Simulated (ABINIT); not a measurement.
Single-point calculation, with input and output: Bi3F (part 1 of 2)

- system: Bi3F (Im-3m, 4 atoms in the cell)
- method: Kohn-Sham DFT of a periodic cell, PBE, JTH PAW PBE v2.0 sp, no spin polarisation (ABINIT 10.8.3)

The structure was built on a prototype by a generator; it need not be a known phase.

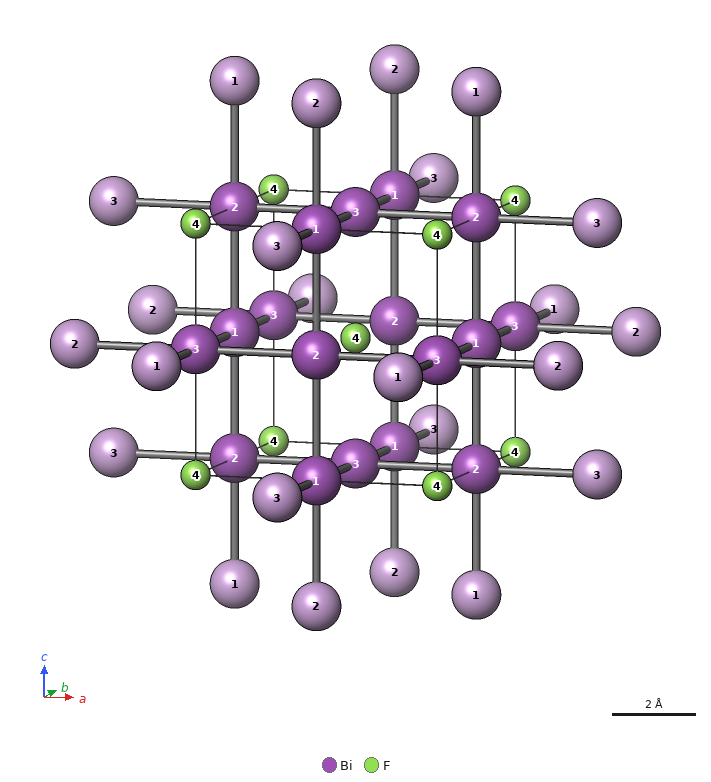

*The structure as given in the input (ball-and-stick view of the cell 2 times as large as that of the calculation, set on its symmetry axes, seen slightly off an axis; neighbours outside the cell are drawn fainter; atoms are numbered from 1 in the order of the input).*

Input file:
```
# Pseudopotentials
pp_dirpath "./"
pseudos "Bi.GGA_PBE-JTH_sp.xml, F.GGA_PBE-JTH.xml"

# Structure
acell 3*1.0 Angstrom
rprim
    -3.0795984766     3.0795984766     3.0795984766
     3.0795984766    -3.0795984766     3.0795984766
     3.0795984766     3.0795984766    -3.0795984766
ntypat 2
znucl 83 9
natom 4
typat 1 1 1 2
xcart
     5.8195976946     0.0000000000     0.0000000000
     0.0000000000     5.8195976946     0.0000000000
     0.0000000000     0.0000000000     5.8195976946
     0.0000000000     0.0000000000     0.0000000000
chkprim 0
chksymtnons 0
tolsym 1.0e-6

# Plane-wave basis
ecut 517.016339 eV
pawecutdg 38.0
pawxcdev 0

# k points
kptopt 1
ngkpt 4 4 4
nshiftk 1
shiftk 0.0 0.0 0.0

# Exchange and correlation
ixc 11

# Bands and occupations
nband 15
occopt 3
tsmear 0.00183747

# SCF cycle
nstep 100
tolvrs 1.0e-9

# Output
iomode 3
prtwf 0
prtden 0
prteig 0
prtebands 0
prtvol 2
```

Machine: 4 threads of Intel Xeon @ 2.50GHz (Skylake/Cascade Lake), 189 GiB of memory available, shared host.

Run as:
```bash
mpirun --bind-to none -np 4 abinit run.abi > log 2>&1
```

Log:
```
.Version 10.8.3 of ABINIT
 Symmetries : space group Im -3 m (#229); Bravais cI (body-center cubic)
================================================================================
 Values of the parameters that define the memory need of the present run
     intxc =       0    ionmov =       0      iscf =      17    lmnmax =       8
     lnmax =       4     mgfft =      40  mpssoang =       2    mqgrid =    3001
     natom =       4  nloc_mem =       2    nspden =       1   nspinor =       1
    nsppol =       1      nsym =      48    n1xccc =       1    ntypat =       2
    occopt =       3   xclevel =       2
       mpw =        3151          nfft =       64000          nkpt =           8
Pmy_natom=         1
 PAW method is used; the additional fine FFT grid is defined by:
   mgfftf=        60    nfftf =    216000
================================================================================
================================================================================

--------------------------------------------------------------------------------
------------- Echo of variables that govern the present computation ------------
--------------------------------------------------------------------------------
 -outvars: echo values of preprocessed input variables --------
            acell      1.8897261259E+00  1.8897261259E+00  1.8897261259E+00 Bohr
              amu      2.08980370E+02  1.89984032E+01
          chkprim           0
      chksymtnons           0
             ecut      1.90000000E+01 Hartree
              ixc          11
         kptrlatt        4    0    0      0    4    0      0    0    4
          kptrlen      4.03193556E+01
            natom           4
            nband          15
            ngfft          40      40      40
          ngfftdg          60      60      60
             nkpt           8
            nstep         100
             nsym          48
           ntypat           2
           occopt           3
        pawecutdg      3.80000000E+01 Hartree
         pawxcdev           0
           prtden           0
        prtebands           0
           prteig           0
           prtvol           2
            prtwf           0
            rprim     -3.0795984766E+00  3.0795984766E+00  3.0795984766E+00
                       3.0795984766E+00 -3.0795984766E+00  3.0795984766E+00
                       3.0795984766E+00  3.0795984766E+00 -3.0795984766E+00
          spgroup         229
           tolsym      1.00000000E-06
           tolvrs      1.00000000E-09
           tsmear      1.83747000E-03 Hartree
            typat      1  1  1  2
           useylm           1
           xangst      3.0795984766E+00  0.0000000000E+00  0.0000000000E+00
                       0.0000000000E+00  3.0795984766E+00  0.0000000000E+00
                       0.0000000000E+00  0.0000000000E+00  3.0795984766E+00
                       0.0000000000E+00  0.0000000000E+00  0.0000000000E+00
            xcart      5.8195976985E+00  0.0000000000E+00  0.0000000000E+00
                       0.0000000000E+00  5.8195976985E+00  0.0000000000E+00
                       0.0000000000E+00  0.0000000000E+00  5.8195976985E+00
                       0.0000000000E+00  0.0000000000E+00  0.0000000000E+00
             xred      0.0000000000E+00  5.0000000000E-01  5.0000000000E-01
                       5.0000000000E-01  0.0000000000E+00  5.0000000000E-01
                       5.0000000000E-01  5.0000000000E-01  0.0000000000E+00
                       0.0000000000E+00  0.0000000000E+00  0.0000000000E+00
            znucl       83.00000    9.00000

================================================================================

 chkinp: Checking input parameters for consistency.

================================================================================
== DATASET  1 ==================================================================

--- !DatasetInfo
iteration_state: {dtset: 1, }
dimensions: {natom: 4, nkpt: 8, mband: 15, nsppol: 1, nspinor: 1, nspden: 1, mpw: 3151, }
cutoff_energies: {ecut:  19.0, pawecutdg:  38.0, }
electrons: {nelect:   2.20000000E+01, charge:   0.00000000E+00, occopt:   3.00000000E+00, tsmear:   1.83747000E-03, }
meta: {optdriver: 0, ionmov: 0, optcell: 0, iscf: 17, paral_kgb: 0, }
...

 Exchange-correlation functional for the present dataset will be:
  GGA: Perdew-Burke-Ernzerhof functional - ixc=11
  J.P.Perdew, K.Burke, M.Ernzerhof, PRL 77, 3865 (1996)

 Real(R)+Recip(G) space primitive vectors, cartesian coordinates (Bohr,Bohr^-1):
 R(1)= -5.8195977  5.8195977  5.8195977  G(1)=  0.0000000  0.0859166  0.0859166
 R(2)=  5.8195977 -5.8195977  5.8195977  G(2)=  0.0859166  0.0000000  0.0859166
 R(3)=  5.8195977  5.8195977 -5.8195977  G(3)=  0.0859166  0.0859166  0.0000000
 Unit cell volume ucvol=  7.8838596E+02 bohr^3
 Angles (23,13,12)=  1.09471221E+02  1.09471221E+02  1.09471221E+02 degrees

 Coarse grid specifications (used for wave-functions):

 getcut: wavevector=  0.0000  0.0000  0.0000  ngfft=  40  40  40
         ecut(hartree)=     19.000   => boxcut(ratio)=   2.02365

 Fine grid specifications (used for densities):

 getcut: wavevector=  0.0000  0.0000  0.0000  ngfft=  60  60  60
         ecut(hartree)=     38.000   => boxcut(ratio)=   2.14507

--- Pseudopotential description ------------------------------------------------
- pspini: atom type   1  psp file is ./Bi.GGA_PBE-JTH_sp.xml
 Pseudopotential format is: paw10
 basis_size (lnmax)=  4 (lmn_size=  8), orbitals=   0   0   1   1
 Spheres core radius: rc_sph= 2.90574018
 Shapefunction is SIN type: shapef(r)=[sin(pi*r/rshp)/(pi*r/rshp)]**2
 Radius for shape functions =  2.20555141
 Compensation charge density is not taken into account in XC energy/potential

- pspini: atom type   2  psp file is ./F.GGA_PBE-JTH.xml
 Pseudopotential format is: paw10
 basis_size (lnmax)=  4 (lmn_size=  8), orbitals=   0   0   1   1
 Spheres core radius: rc_sph= 1.40288605
 Shapefunction is SIN type: shapef(r)=[sin(pi*r/rshp)/(pi*r/rshp)]**2
 Radius for shape functions =  1.20455331
 Compensation charge density is not taken into account in XC energy/potential

   7.30032326E+03                                ecore*ucvol(ha*bohr**3)
--------------------------------------------------------------------------------

================================================================================

--- !BeginCycle
iteration_state: {dtset: 1, }
solver: {iscf: 17, nstep: 100, nline: 4, wfoptalg: 10, }
tolerances: {tolvrs: 1.00E-09, }
...

     iter   Etot(hartree)      deltaE(h)  residm     nres2
 ETOT  1  -41.339081641617    -4.134E+01 1.324E-01 1.098E+01
 ETOT  2  -41.401278627965    -6.220E-02 8.844E-04 1.359E+01
 ETOT  3  -41.389182784948     1.210E-02 8.556E-04 4.569E-01
 ETOT  4  -41.389468864539    -2.861E-04 7.652E-04 1.679E+00
 ETOT  5  -41.387280947009     2.188E-03 3.050E-04 1.570E-02
 ETOT  6  -41.387338609798    -5.766E-05 5.190E-04 3.249E-03
 ETOT  7  -41.387356618475    -1.801E-05 3.174E-04 9.307E-03
 ETOT  8  -41.387343189704     1.343E-05 3.454E-04 2.558E-04
 ETOT  9  -41.387343369645    -1.799E-07 1.514E-04 8.548E-05
 ETOT 10  -41.387343288923     8.072E-08 1.397E-04 7.513E-06
 ETOT 11  -41.387343284381     4.542E-09 5.982E-05 8.837E-07
 ETOT 12  -41.387343283592     7.888E-10 5.094E-05 1.096E-07
 ETOT 13  -41.387343283515     7.700E-11 2.179E-05 1.211E-09
 ETOT 14  -41.387343283517    -2.473E-12 1.794E-05 4.713E-12

 At SCF step   14       nres2   =  4.71E-12 < tolvrs=  1.00E-09 =>converged.

 Cartesian components of stress tensor (hartree/bohr^3)
  sigma(1 1)= -6.41791320E-05  sigma(3 2)=  0.00000000E+00
  sigma(2 2)= -6.41791320E-05  sigma(3 1)=  0.00000000E+00
  sigma(3 3)= -6.41791320E-05  sigma(2 1)=  0.00000000E+00

--- !ResultsGS
iteration_state: {dtset: 1, }
comment   : Summary of ground state results
lattice_vectors:
- [ -5.8195977,   5.8195977,   5.8195977, ]
- [  5.8195977,  -5.8195977,   5.8195977, ]
- [  5.8195977,   5.8195977,  -5.8195977, ]
lattice_lengths: [  10.07984,   10.07984,   10.07984, ]
lattice_angles: [109.471, 109.471, 109.471, ] # degrees, (23, 13, 12)
lattice_volume:   7.8838596E+02
convergence: {deltae: -2.473E-12, res2:  4.713E-12, residm:  1.794E-05, diffor: null, }
etotal    :  -4.13873433E+01
entropy   :   0.00000000E+00
fermie    :  -2.19695192E-01
cartesian_stress_tensor: # hartree/bohr^3
- [ -6.41791320E-05,   0.00000000E+00,   0.00000000E+00, ]
- [  0.00000000E+00,  -6.41791320E-05,   0.00000000E+00, ]
- [  0.00000000E+00,   0.00000000E+00,  -6.41791320E-05, ]
pressure_GPa:   1.8882E+00
xred      :
- [  0.0000E+00,   5.0000E-01,   5.0000E-01, Bi]
- [  5.0000E-01,   0.0000E+00,   5.0000E-01, Bi]
- [  5.0000E-01,   5.0000E-01,   0.0000E+00, Bi]
- [  0.0000E+00,   0.0000E+00,   0.0000E+00,  F]
cartesian_forces: # hartree/bohr
- [ -0.00000000E+00,  -0.00000000E+00,  -0.00000000E+00, ]
- [ -0.00000000E+00,  -0.00000000E+00,  -0.00000000E+00, ]
- [ -0.00000000E+00,  -0.00000000E+00,  -0.00000000E+00, ]
- [ -0.00000000E+00,  -0.00000000E+00,  -0.00000000E+00, ]
force_length_stats: {min:   0.00000000E+00, max:   0.00000000E+00, mean:   0.00000000E+00, }
...

 Integrated electronic density in atomic spheres:
 ------------------------------------------------
 Atom  Sphere_radius  Integrated_density
    1        2.90574          3.43700491
    2        2.90574          3.43700491
    3        2.90574          3.43700491
    4        1.40289          5.55998668
```

The PBE single point behind this (4 atoms in its input) took 22 s on 4 MPI ranks of Intel Xeon at 2.5 GHz (Skylake/Cascade Lake). The machine was shared with other jobs.
